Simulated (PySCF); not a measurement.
**C₃H₆Cl₂: excited-state calculation**

C₃H₆Cl₂ (1,1-dichloropropane), SMILES CCC(Cl)Cl, computed with TDDFT wB97X-D/aug-cc-pVTZ, vertical, gas phase, core orbitals frozen in the response (PySCF 2.14.0).

The geometry comes from this level: PBE0-D3(BJ)/def2-TZVP.

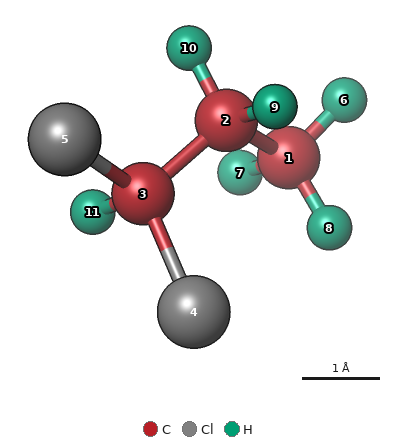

Figure 1. The input geometry (ball-and-stick view, seen at a tilt; atoms are numbered from 1 in the order of the input).

## Results in brief

- outcome: converged
- total energy: −1038.376624 hartree
- HOMO: −10.50 eV
- LUMO: 0.81 eV
- dipole moment: 2.26 D
- mean polarisability: 66.94 a.u.
- vertical ionisation energy: 10.91 eV
- lowest singlet excitation: 7.08 eV
- hardware: 1 CPU thread, shared host
- wall time: 4.5 min
- peak memory: 1.7 GiB

## The input
```
{"job": {"kind": "uv", "xc": "wB97X-D", "basis": "aug-cc-pVTZ", "ip": true, "dynamic": false}, "charge": 0, "multiplicity": 1}
C     -1.304895    -0.169957    -0.271421
C     -0.013000    -0.338520     0.507558
C      1.176143     0.295142    -0.174859
Cl     0.991945     2.059466    -0.307148
Cl     2.677152    -0.096383     0.689812
H     -2.117853    -0.697049     0.230240
H     -1.215728    -0.579271    -1.281274
H     -1.582874     0.881237    -0.356746
H     -0.100274     0.085443     1.510996
H      0.222609    -1.400021     0.627369
H      1.305721    -0.068191    -1.192378
```

The first line tells a small driver script what to run in PySCF; the rest is the geometry in Å.

Command:
```bash
OMP_NUM_THREADS=1 python <driver script> task.json out
```

## Log
```
coarse grid: 10232 points
cycle   1  E = -1038.2929828060  dE =  5.595e-01  |g| = 4.781e-01  |ddm| = 6.775e+00
cycle   2  E = -1038.2860491817  dE =  6.934e-03  |g| = 5.658e-01  |ddm| = 1.976e+00
cycle   3  E = -1038.3566528365  dE = -7.060e-02  |g| = 3.389e-02  |ddm| = 7.863e-01
cycle   4  E = -1038.3569800902  dE = -3.273e-04  |g| = 1.943e-02  |ddm| = 1.281e-01
cycle   5  E = -1038.3570817891  dE = -1.017e-04  |g| = 3.796e-03  |ddm| = 5.851e-02
cycle   6  E = -1038.3570883272  dE = -6.538e-06  |g| = 1.484e-03  |ddm| = 1.373e-02
final grid: 89352 points
cycle   7  E = -1038.3766140118  dE = -2.158e-04  |g| = 6.458e-03  |ddm| = 4.235e-01
cycle   8  E = -1038.3766164115  dE = -2.400e-06  |g| = 5.630e-03  |ddm| = 3.831e-02
cycle   9  E = -1038.3766233178  dE = -6.906e-06  |g| = 8.896e-04  |ddm| = 9.150e-03
cycle  10  E = -1038.3766235003  dE = -1.825e-07  |g| = 3.725e-04  |ddm| = 2.880e-03
cycle  11  E = -1038.3766235342  dE = -3.389e-08  |g| = 5.769e-05  |ddm| = 9.928e-04
cycle  12  E = -1038.3766235352  dE = -1.048e-09  |g| = 1.936e-05  |ddm| = 2.519e-04
cycle  13  E = -1038.3766235354  dE = -1.564e-10  |g| = 3.759e-06  |ddm| = 1.054e-04
```

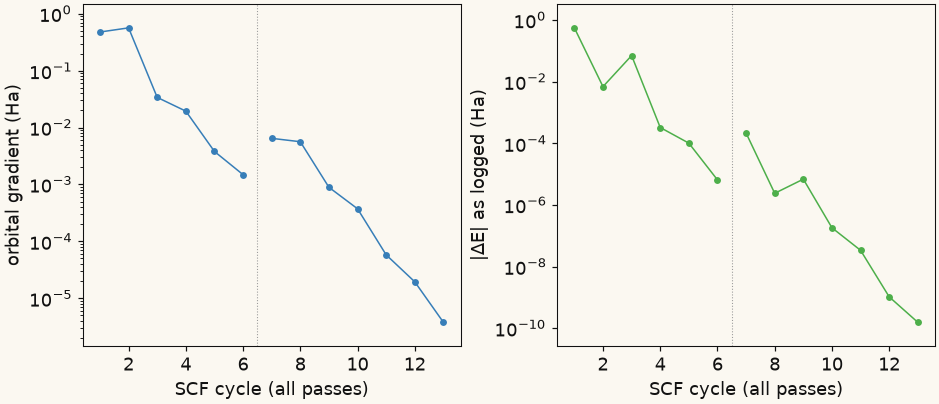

Figure 2. Convergence of the self-consistent field: orbital gradient and size of the energy change against the SCF cycle. The dotted line marks the change from a coarse to the final integration grid. The first 6 cycles use a coarse grid, the final grid takes over at cycle 7, and the field converges after 13 cycles in all.

```
converged SCF energy = -1038.3766235354

Static polarisability (au): isotropic 66.945, principal 55.661 68.829 76.344

Singlet excitations
state   eV       nm        f      main configurations
  1   7.0797    175.1   0.00033   H-1->L+4 0.30, H->L+4 0.23, H-1->L+6 0.11
  2   7.1506    173.4   0.01625   H->L+4 0.30, H-1->L+4 0.23, H->L+6 0.10
  3   7.4640    166.1   0.00089   H-2->L+4 0.39, H-2->L+6 0.14, H-1->L+7 0.10
  4   7.6568    161.9   0.00801   H-3->L+4 0.32, H->L+7 0.14, H-3->L+6 0.11
  5   7.9957    155.1   0.03997   H-1->L 0.20, H->L 0.19, H-1->L+3 0.11
  6   8.0541    153.9   0.02865   H->L 0.19, H-1->L 0.18, H->L+3 0.15
  7   8.2055    151.1   0.00073   H-1->L+7 0.19, H-2->L 0.13, H->L+7 0.11
  8   8.2779    149.8   0.00747   H->L+7 0.18, H-3->L+4 0.15, H-3->L 0.11
  9   8.4703    146.4   0.00082   H-2->L 0.15, H-2->L+3 0.14, H-1->L+2 0.08
 10   8.5910    144.3   0.05478   H-1->L+1 0.21

Triplet excitations (Tamm-Dancoff, eV): 6.4592 6.5113 6.7759 6.9344
Vertical ionisation energy (delta-SCF) = 10.9128 eV
```

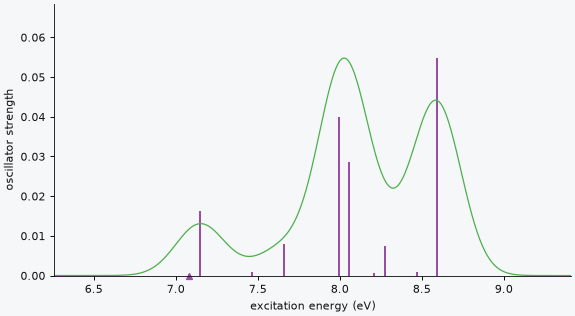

Figure 3. Computed excitations as sticks (degenerate states added up, dark ones marked on the axis), with a Gaussian envelope of 0.35 eV full width at half maximum, scaled to the tallest. Of the 10 states the lowest lies at 7.08 eV (f = 0.000); the strongest line is at 8.59 eV, or 144 nm (f = 0.055).

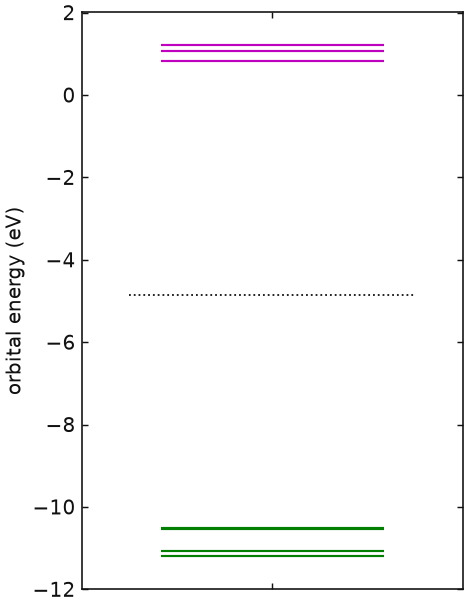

Figure 4. Orbital energies near the frontier; the dotted line parts filled from empty levels, and levels within 0.02 eV of each other stand side by side. Highest filled −10.50 eV, lowest empty 0.81 eV, 11.31 eV apart.

Hardware used: one thread of AMD EPYC 9R45. The machine was shared with other jobs.
